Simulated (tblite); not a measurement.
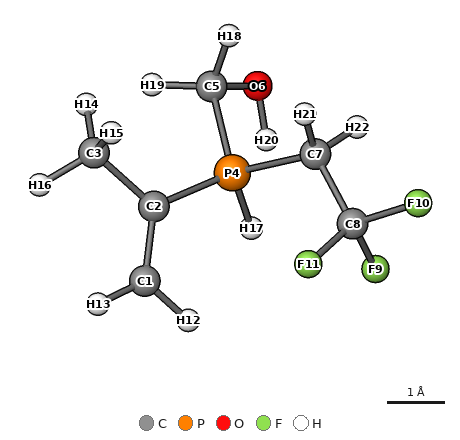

C6H11F3OP (charge +1), before the relaxation. The picture is a ball-and-stick view, seen from a free direction.

All numbers below come from tblite 0.8.0, GFN2-xTB geometry optimisation, gas phase.

```xyz
22

C     1.7775   -1.0392    1.2302
C     1.3500   -0.1064    0.3564
C     2.3729    0.5032   -0.5671
P    -0.3409    0.3974    0.3010
C    -0.5401    2.0942   -0.2759
O    -1.6964    2.5956    0.3212
C    -1.3720   -0.6437   -0.7610
C    -1.6051   -2.0198   -0.2308
F    -2.2394   -1.9290    0.9865
F    -2.4749   -2.6993   -1.0780
F    -0.4708   -2.7844   -0.1280
H     1.0364   -1.4838    1.9074
H     2.7949   -1.3692    1.3069
H     2.1252    1.5665   -0.7750
H     2.3958   -0.0821   -1.4886
H     3.3403    0.5020   -0.0150
H    -0.8602    0.3572    1.6207
H    -0.7368    2.1196   -1.3736
H     0.3041    2.7330    0.0347
H    -1.7948    2.1345    1.1925
H    -1.0044   -0.7085   -1.7885
H    -2.3715   -0.1184   -0.7770
```

What does the optimiser find from here?

After 164 geometry steps the energy has fallen by 1.007 eV. The largest move after the best rigid fit is that of H20, 1.51 Å. By element the largest moves are H 1.51 Å, F 1.09 Å, C 0.53 Å, O 0.46 Å, P 0.16 Å. Among the contacts that change: C8–F10 1.391 → 1.318 Å, P4–H17 1.419 → 1.375 Å, C2–P4 1.765 → 1.807 Å, C8–F11 1.372 → 1.335 Å. Bond angles that change, for instance: P4–C5–O6 107.0° → 97.8°, C1–C2–C3 117.5° → 126.4°, P4–C7–C8 114.3° → 106.7°. Among other motions, groups turn about C5–O6 by about 145°, C2–C3 by about 30°, C2–P4 by about 25°.

History of the run:

| step | E − E(0), eV |
| --- | --- |
| 0 | 0.0000 |
| 1 | -0.2824 |
| 2 | -0.3633 |
| 3 | -0.4189 |
| 4 | -0.4795 |
| 5 | -0.5137 |
| 6 | -0.5560 |
| 7 | -0.5829 |
| 8 | -0.6161 |
| 9 | -0.6497 |
| 10 | -0.6851 |
| 18 | -0.7969 |
| 26 | -0.8255 |
| 34 | -0.8657 |
| 42 | -0.9232 |
| 51 | -0.9412 |
| 59 | -0.9487 |
| 67 | -0.9567 |
| 75 | -0.9677 |
| 83 | -0.9794 |
| 91 | -0.9869 |
| 99 | -0.9924 |
| 107 | -1.0003 |
| 115 | -1.0036 |
| 123 | -1.0047 |
| 132 | -1.0058 |
| 140 | -1.0063 |
| 148 | -1.0066 |
| 156 | -1.0070 |
| 164 | -1.0074 |

Final geometry:

```xyz
22

C     1.7686   -0.8723    1.5669
C     1.3451   -0.2285    0.4854
C     2.1419    0.0586   -0.7457
P    -0.3559    0.3807    0.4587
C    -0.5675    2.1522    0.0579
O    -1.9588    2.2221    0.2370
C    -1.4215   -0.4974   -0.7408
C    -1.2615   -1.9853   -0.4604
F    -1.1799   -2.1741    0.8745
F    -2.2544   -2.7207   -0.9201
F    -0.1193   -2.4495   -0.9729
H     1.1352   -1.0547    2.4202
H     2.7747   -1.2534    1.6266
H     2.2056    1.1321   -0.9260
H     1.6920   -0.4119   -1.6201
H     3.1495   -0.3327   -0.6357
H    -0.9563    0.2319    1.6867
H    -0.2556    2.3910   -0.9689
H    -0.0055    2.7788    0.7632
H    -2.2877    3.1279    0.1709
H    -1.1368   -0.2802   -1.7748
H    -2.4624   -0.1952   -0.5837
```

The end point in the same view:

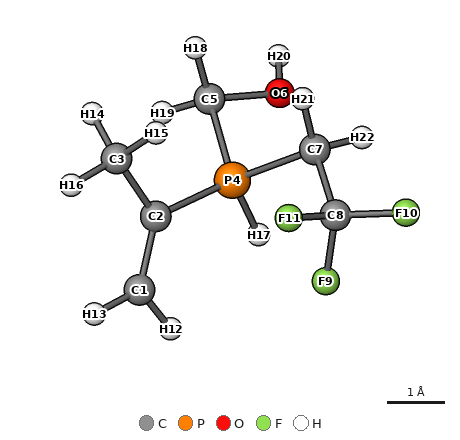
